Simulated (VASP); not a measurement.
# Ge: formation energy of Sn on the Ge site, part 4 of 4

Aim: the formation energy and local structure of Sn on the Ge site in Ge.

VASP 6.6.1, plane waves and PAW; the level of theory is named at each step.

So far. Step 4 (Reference Sn): The run ended after 5 ionic steps, 0.003 eV below its first step, once forces and stress met EDIFFG = -0.02. Step 4 (Reference Sn): Energy at zero smearing: -8.48996 eV.

**5. Relaxing the defect**

This step: PBEsol; plane waves and PAW (Sn, Ge) (VASP 6.6.1).

System of this step: SnGe63. The cell holds 64 atoms: 1 Sn and 63 Ge. Its edges and angles: a = 11.414 Å, b = 11.414 Å, c = 11.414 Å, α = 90.0°, β = 90.0°, γ = 90.0°. It derives from Ge. Nearest the centre at fractional (0.500, 0.000, 0.000): Sn1 at 0.00 Å, Ge63 at 2.47 Å, Ge47 at 2.47 Å, Ge33 at 2.47 Å, Ge55 at 2.47 Å, Ge31 at 4.04 Å, Ge18 at 4.04 Å, Ge15 at 4.04 Å.

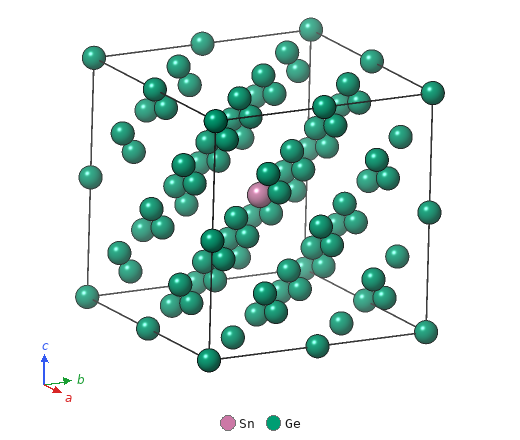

The cell of this step (tin pink, germanium teal). Some periodic images of atoms are drawn too.

The host is treated as a metal, since its gap is under 0.3 eV or closed. The run keeps 24 symmetry operations, which cuts the number of k-points but bars distortions that break them. The atoms relax at the host's fixed cell.

INCAR

```
SYSTEM = SnGe63
PREC = Normal
ENCUT = 300
EDIFF = 1E-05
NELM = 120
ISMEAR = 1
SIGMA = 0.2
LREAL = Auto
ALGO = Fast
GGA = PS
NBANDS = 176
LORBIT = 11
LWAVE = .FALSE.
LCHARG = .TRUE.
KPAR = 4
NCORE = 2
LASPH = .TRUE.
IBRION = 2
NSW = 50
ISIF = 2
EDIFFG = -0.03
POTIM = 0.4
MAXMIX = 40
ISYM = 2
```

POSCAR

```
SnGe63
1.0
   11.4143209456      0.0000000000      0.0000000000
    0.0000000000     11.4143209456      0.0000000000
    0.0000000000      0.0000000000     11.4143209456
Sn Ge
1 63
Direct
    0.5000000000      0.0000000000      0.0000000000
    0.7500000000      0.2500000000      0.0000000000
    0.7500000000      0.0000000000      0.2500000000
    0.0000000000      0.0000000000      0.0000000000
    0.2500000000      0.2500000000      0.0000000000
    0.5000000000      0.5000000000      0.0000000000
    0.7500000000      0.7500000000      0.0000000000
    0.2500000000      0.0000000000      0.2500000000
    0.5000000000      0.2500000000      0.2500000000
    0.7500000000      0.5000000000      0.2500000000
    0.5000000000      0.0000000000      0.5000000000
    0.7500000000      0.2500000000      0.5000000000
    0.7500000000      0.0000000000      0.7500000000
    0.0000000000      0.5000000000      0.0000000000
    0.2500000000      0.7500000000      0.0000000000
    0.0000000000      0.2500000000      0.2500000000
    0.2500000000      0.5000000000      0.2500000000
    0.5000000000      0.7500000000      0.2500000000
    0.0000000000      0.0000000000      0.5000000000
    0.2500000000      0.2500000000      0.5000000000
    0.5000000000      0.5000000000      0.5000000000
    0.7500000000      0.7500000000      0.5000000000
    0.2500000000      0.0000000000      0.7500000000
    0.5000000000      0.2500000000      0.7500000000
    0.7500000000      0.5000000000      0.7500000000
    0.0000000000      0.7500000000      0.2500000000
    0.0000000000      0.5000000000      0.5000000000
    0.2500000000      0.7500000000      0.5000000000
    0.0000000000      0.2500000000      0.7500000000
    0.2500000000      0.5000000000      0.7500000000
    0.5000000000      0.7500000000      0.7500000000
    0.0000000000      0.7500000000      0.7500000000
    0.6250000000      0.1250000000      0.1250000000
    0.8750000000      0.3750000000      0.1250000000
    0.8750000000      0.1250000000      0.3750000000
    0.1250000000      0.1250000000      0.1250000000
    0.3750000000      0.3750000000      0.1250000000
    0.6250000000      0.6250000000      0.1250000000
    0.8750000000      0.8750000000      0.1250000000
    0.3750000000      0.1250000000      0.3750000000
    0.6250000000      0.3750000000      0.3750000000
    0.8750000000      0.6250000000      0.3750000000
    0.6250000000      0.1250000000      0.6250000000
    0.8750000000      0.3750000000      0.6250000000
    0.8750000000      0.1250000000      0.8750000000
    0.1250000000      0.6250000000      0.1250000000
    0.3750000000      0.8750000000      0.1250000000
    0.1250000000      0.3750000000      0.3750000000
    0.3750000000      0.6250000000      0.3750000000
    0.6250000000      0.8750000000      0.3750000000
    0.1250000000      0.1250000000      0.6250000000
    0.3750000000      0.3750000000      0.6250000000
    0.6250000000      0.6250000000      0.6250000000
    0.8750000000      0.8750000000      0.6250000000
    0.3750000000      0.1250000000      0.8750000000
    0.6250000000      0.3750000000      0.8750000000
    0.8750000000      0.6250000000      0.8750000000
    0.1250000000      0.8750000000      0.3750000000
    0.1250000000      0.6250000000      0.6250000000
    0.3750000000      0.8750000000      0.6250000000
    0.1250000000      0.3750000000      0.8750000000
    0.3750000000      0.6250000000      0.8750000000
    0.6250000000      0.8750000000      0.8750000000
    0.1250000000      0.8750000000      0.8750000000
```

KPOINTS

```
Automatic mesh
0
Monkhorst-Pack
2 2 2
0 0 0
```

Potentials, in the order of the species: Sn and Ge (PBE family, release 64).

Run with:

```console
$ mpirun -np 8 vasp_std
```

What it wrote:

```text
[banner, memory and clock lines left out]
running    8 mpi-ranks, on    1 nodes
 distrk:  each k-point on    2 cores,    4 groups
 distr:  one band on    2 cores,    1 groups

 POSCAR found type information on POSCAR SnGe
 POSCAR found :  2 types and      64 ions
 [... a notice as in an earlier step ...]

 LDA part: xc-table for (Slater+PW92), standard interpolation
 POSCAR, INCAR and KPOINTS ok, starting setup
 FFT: planning ... GRIDC
 FFT: planning ... GRID_SOFT
 FFT: planning ... GRID
 WAVECAR not read
 entering main loop
       N       E                     dE             d eps       ncg     rms          rms(c)
DAV:   1     0.675030019972E+03    0.67503E+03   -0.67160E+04   352   0.762E+02
DAV:   2    -0.240794819505E+03   -0.91582E+03   -0.87078E+03   416   0.147E+02
DAV:   3    -0.313900739075E+03   -0.73106E+02   -0.71573E+02   424   0.415E+01
DAV:   4    -0.315695009185E+03   -0.17943E+01   -0.17705E+01   432   0.625E+00
DAV:   5    -0.315735357845E+03   -0.40349E-01   -0.40205E-01   424   0.839E-01    0.174E+01
RMM:   6    -0.313120578289E+03    0.26148E+01   -0.10229E+00   352   0.153E+00    0.105E+01
RMM:   7    -0.311732389619E+03    0.13882E+01   -0.27664E+00   352   0.267E+00    0.660E-01
RMM:   8    -0.311760645425E+03   -0.28256E-01   -0.21697E-01   352   0.887E-01    0.247E-01
RMM:   9    -0.311765206107E+03   -0.45607E-02   -0.49225E-02   362   0.352E-01    0.169E-01
RMM:  10    -0.311765981686E+03   -0.77558E-03   -0.65301E-03   352   0.147E-01    0.314E-02
RMM:  11    -0.311766190234E+03   -0.20855E-03   -0.20037E-03   365   0.651E-02    0.988E-03
RMM:  12    -0.311766211668E+03   -0.21434E-04   -0.22660E-04   343   0.245E-02    0.536E-03
RMM:  13    -0.311766217329E+03   -0.56611E-05   -0.74978E-05   277   0.120E-02
   1 F= -.31176622E+03 E0= -.31178149E+03  d E =-.311766E+03
 curvature:   0.00 expect dE= 0.000E+00 dE for cont linesearch  0.000E+00
 trial: gam= 0.00000 g(F)=  0.360E+00 g(S)=  0.000E+00 ort = 0.000E+00 (trialstep = 0.100E+01)
 search vector abs. value=  0.360E+00
 bond charge predicted
       N       E                     dE             d eps       ncg     rms          rms(c)
DAV:   1    -0.311999535133E+03   -0.23332E+00   -0.35472E+00   400   0.319E+00    0.765E-01
RMM:   2    -0.312026012246E+03   -0.26477E-01   -0.26333E-01   352   0.782E-01    0.382E-01
RMM:   3    -0.312022649022E+03    0.33632E-02   -0.50274E-02   353   0.334E-01    0.169E-01
RMM:   4    -0.312022829558E+03   -0.18054E-03   -0.82537E-03   360   0.138E-01    0.726E-02
RMM:   5    -0.312022902241E+03   -0.72683E-04   -0.14918E-03   354   0.641E-02    0.350E-02
RMM:   6    -0.312022929581E+03   -0.27340E-04   -0.40390E-04   370   0.281E-02    0.146E-02
RMM:   7    -0.312022939818E+03   -0.10236E-04   -0.60882E-05   310   0.122E-02    0.994E-03
RMM:   8    -0.312022937100E+03    0.27170E-05   -0.24958E-05   246   0.652E-03
   2 F= -.31202294E+03 E0= -.31203840E+03  d E =-.256720E+00
[... from here on, the cycles between the ionic steps are left out ...]
   3 F= -.31208769E+03 E0= -.31210356E+03  d E =-.321475E+00
   4 F= -.31208795E+03 E0= -.31210386E+03  d E =-.321733E+00
   5 F= -.31211439E+03 E0= -.31213026E+03  d E =-.264387E-01
   6 F= -.31212530E+03 E0= -.31214117E+03  d E =-.373513E-01
   7 F= -.31213305E+03 E0= -.31214896E+03  d E =-.775192E-02
   8 F= -.31213368E+03 E0= -.31214961E+03  d E =-.837824E-02
   9 F= -.31213369E+03 E0= -.31214962E+03  d E =-.839353E-02
 curvature:  -1.12 expect dE=-0.172E-02 dE for cont linesearch -0.247E-05
 trial: gam= 0.18810 g(F)=  0.154E-02 g(S)=  0.000E+00 ort = 0.155E-03 (trialstep = 0.153E+01)
 search vector abs. value=  0.198E-02
 bond charge predicted
       N       E                     dE             d eps       ncg     rms          rms(c)
DAV:   1    -0.312135155742E+03   -0.14655E-02   -0.41972E-02   368   0.360E-01    0.731E-02
RMM:   2    -0.312135576090E+03   -0.42035E-03   -0.39862E-03   353   0.980E-02    0.783E-02
RMM:   3    -0.312136029556E+03   -0.45347E-03   -0.38338E-03   352   0.785E-02    0.140E-01
RMM:   4    -0.312135588113E+03    0.44144E-03   -0.41997E-04   353   0.317E-02    0.587E-02
RMM:   5    -0.312135446914E+03    0.14120E-03   -0.37161E-04   352   0.236E-02    0.107E-02
RMM:   6    -0.312135447107E+03   -0.19244E-06   -0.11760E-04   332   0.116E-02    0.622E-03
RMM:   7    -0.312135447410E+03   -0.30344E-06   -0.98077E-06   229   0.470E-03
  10 F= -.31213545E+03 E0= -.31215139E+03  d E =-.175261E-02
 trial-energy change:   -0.001753  1 .order   -0.001715   -0.002394   -0.001037
 step:   2.7001(harm=  2.7001)  dis= 0.00381  next Energy=  -312.135807 (dE=-0.211E-02)
 reached required accuracy - stopping structural energy minimisation
```

Run time: 4.2 min. Hardware: 8 MPI ranks of AMD EPYC 7R43, shared host; peak memory 2.2 GiB; 32 min of CPU time.

From OUTCAR (step 5):

```text
   NELECT =     256.0000    total number of electrons

 E-fermi :   3.3420

 k-point     1 :       0.2500    0.2500    0.2500
  band No.  band energies     occupation
    ...
    124       2.5455      2.00000
    125       2.5986      2.00000
    126       2.5986      2.00000
    127       3.1626      2.02172
    128       3.1626      2.02172
    129       3.6678     -0.04343
    130       4.2825     -0.00000
    131       4.2984     -0.00000
    132       4.2984     -0.00000
    133       4.3981     -0.00000
    ...

  Total        1.6118784      1.6118784      1.6118784     -0.0000000      0.0000000      0.0000000
  in kB        1.7365713      1.7365713      1.7365713     -0.0000000      0.0000000      0.0000000
  external PRESSURE =       1.7365713 kB  Pullay stress =       0.0000000 kB

 POSITION                                       TOTAL-FORCE (eV/Angst)
 -----------------------------------------------------------------------------------
      5.70716      0.00000      0.00000         0.000000      0.000000     -0.000000
      8.58255      2.87539     11.41310         0.005397      0.005397      0.015179
      8.58255     11.41310      2.87539         0.005397      0.015179      0.005397
      0.00000      0.00000      0.00000         0.000000      0.000000     -0.000000
      2.83177      2.87539      0.00122        -0.005397      0.005397     -0.015179
      5.70716      5.70716      0.00000         0.000000      0.000000     -0.000000
      8.58255      8.53893      0.00122         0.005397     -0.005397     -0.015179
      2.83177      0.00122      2.87539        -0.005397     -0.015179      0.005397
      5.70594      2.87539      2.87539         0.015179      0.005397      0.005397
      8.56044      5.70541      2.85328         0.009816      0.009821      0.009816
      5.70716      0.00000      5.70716         0.000000      0.000000     -0.000000
      8.56044      2.85328      5.70541         0.009816      0.009816      0.009821
      8.58255      0.00122      8.53893         0.005397     -0.015179     -0.005397
      0.00000      5.70716      0.00000         0.000000      0.000000     -0.000000
      2.83177      8.53893     11.41310        -0.005397     -0.005397      0.015179
     11.41257      2.85328      2.85328         0.009821      0.009816      0.009816
      2.85388      5.70891      2.85328        -0.009816     -0.009821      0.009816
      5.70838      8.53893      2.87539        -0.015179     -0.005397      0.005397
      0.00000      0.00000      5.70716         0.000000      0.000000     -0.000000
      2.85388      2.85328      5.70891        -0.009816      0.009816     -0.009821
      5.70716      5.70716      5.70716         0.000000      0.000000     -0.000000
      8.56044      8.56104      5.70891         0.009816     -0.009816     -0.009821
      2.83177     11.41310      8.53893        -0.005397      0.015179     -0.005397
      5.70838      2.87539      8.53893        -0.015179      0.005397     -0.005397
[...]
-----------------------------------------------------------------------------------
    total drift:                                0.000000      0.000000      0.000000

  FREE ENERGIE OF THE ION-ELECTRON SYSTEM (eV)
  ---------------------------------------------------
  free  energy   TOTEN  =      -312.1354474100 eV

  energy  without entropy=     -312.1832833544  energy(sigma->0) =     -312.15139272

[... 8 parts as in an earlier step ...]

[... 5 further parts left out ...]
```

The data sets Sn and Ge keep the semicore shell frozen, which is cheaper and a little less accurate. The run keeps the 24 symmetry operations of its start, so it cannot find a distortion of lower symmetry.

Step by step:

| step | energy less that of the first step (eV) | largest force (eV/Å) |
| --- | --- | --- |
| 1 | 0.0000 | 1.5240 |
| 2 | -0.2567 | 0.6463 |
| 3 | -0.3215 | 0.2293 |
| 4 | -0.3217 | 0.2353 |
| 5 | -0.3482 | 0.1278 |
| 6 | -0.3591 | 0.1010 |
| 7 | -0.3668 | 0.0422 |
| 8 | -0.3675 | 0.0337 |
| 9 | -0.3675 | 0.0312 |
| 10 | -0.3692 | 0.0170 |

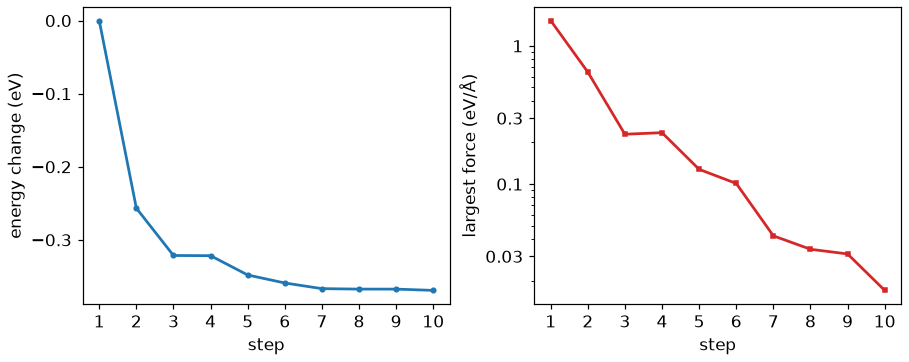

Energy and largest force along the relaxation.

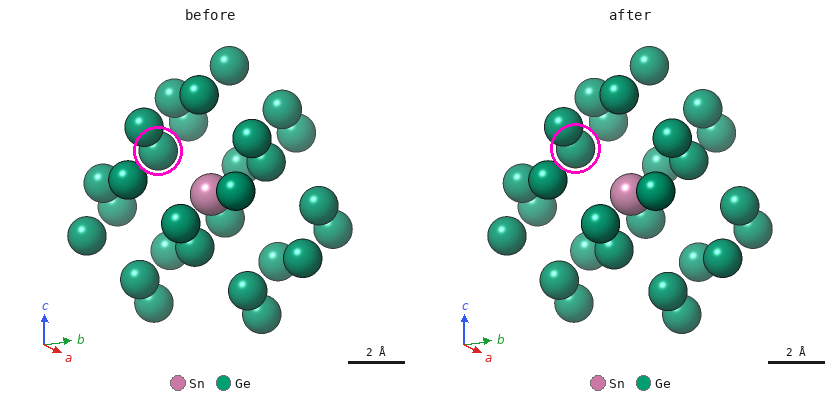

Before and after: the atoms that start within 5 Å of the centre. Ge47, which moves most, is ringed if it is among them.

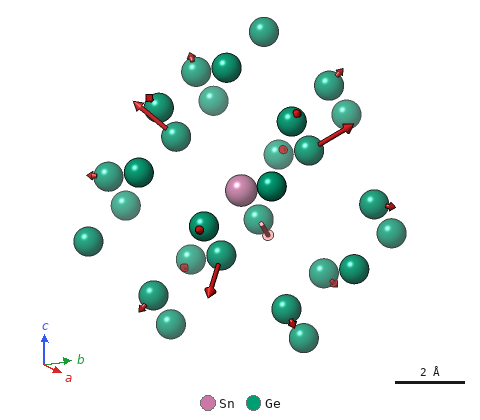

Displacements in the relaxation near the centre, exaggerated; the longest in the cell stands for 0.12 Å.

The atoms that moved most (Å):

| atom | dx | dy | dz | length |
| --- | --- | --- | --- | --- |
| Ge55 | -0.072 | 0.072 | -0.072 | 0.125 |
| Ge47 | -0.072 | -0.072 | 0.072 | 0.125 |
| Ge33 | 0.072 | 0.072 | 0.072 | 0.125 |
| Ge63 | 0.072 | -0.072 | -0.072 | 0.125 |
| Ge7 | 0.022 | -0.022 | 0.001 | 0.031 |
| Ge13 | 0.022 | 0.001 | -0.022 | 0.031 |
| Ge31 | -0.001 | -0.022 | -0.022 | 0.031 |
| Ge15 | -0.022 | -0.022 | -0.001 | 0.031 |

Numbers from this step:

| Item | Value |
| --- | --- |
| electronic steps | 73 |
| electrons | 256 |
| free energy (TOTEN) | -312.1354 eV |
| energy at zero smearing | -312.1514 eV |
| Fermi energy | 3.342 eV |
| metallic | no |
| gap on the k-mesh | 0.5052 eV |
| least direct gap on the k-mesh | 0.5052 eV |

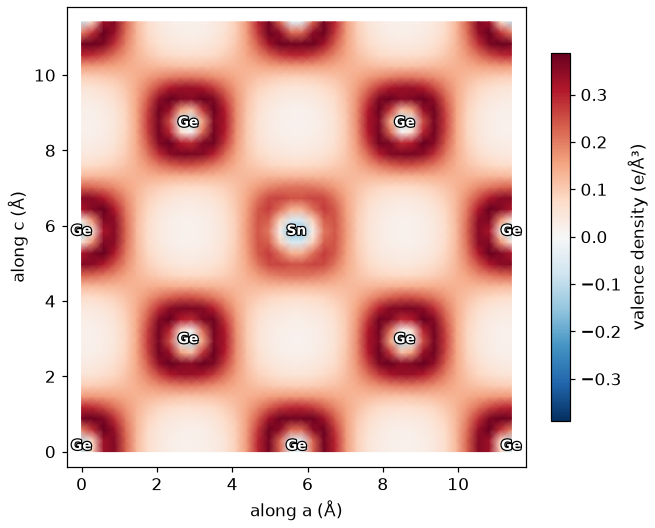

Valence density in the ac plane at fractional y = 0.000, through the centre, with atoms of Sn and Ge within 0.45 Å of it. It is the smooth field of the valence electrons, not physical close to the nuclei.

The run ended after 10 ionic steps, 0.369 eV below its first step, once the forces on the free atoms met EDIFFG = -0.03.

The 4 first neighbours (Ge) lie 2.47 Å from the site in the perfect crystal and 2.60 Å on average after the relaxation (+5.0 %).

**6. Formation energies**

This step: point defect, PBEsol; plane waves and PAW (VASP 6.6.1).

This step runs nothing: it gathers the runs above.

Numbers from this step:

| Property | Result |
| --- | --- |
| formation energy of the neutral defect | 0.2608 eV |

Formation energy:

| formation energy (eV) | largest move (Å) |
| --- | --- |
| 0.2608 | 0.1246 |

The formation energy is the energy of the relaxed defect cell less that of the perfect cell, with each removed atom booked to its reference and each added atom taken from it.

References, in eV an atom: Sn -4.245 (crystal I4_1/amd) and Ge -4.892 (the host). They were run at the supercell's cutoff and functional, without U, and count both elements from their own phases.

**7. Summary of results**

```json
{
  "formation energy at charge 0": "0.261 eV"
}
```

In words: Sn on the Ge site costs 0.26 eV, with every exchanged atom at the energy of its element. The 4 first neighbours (Ge) lie 2.47 Å from the site in the perfect crystal and 2.60 Å on average after the relaxation (+5.0 %). With metallic smearing the value can move by tenths of an eV with the k mesh. The supercell of 64 atoms is small, so interactions between images remain.

[Lines on the potential files, build, host, timing and source positions are cut from VASP's logs without a mark.]

[Logs are printed without paths, hosts, clocks, repeated set-up lines and the standing remarks that a program may print on its own settings, such as how far it seeks lower states.]

[Hosts, paths, dates, database ids (printed as entryN), source tags and the programs' standing remarks are cut or masked in the printed files.]

[Runs that stopped without an error message from VASP are left out.]

[In band tables of VASP the shares of atoms and orbitals are scaled to a sum of 1 inside the atoms' spheres.]
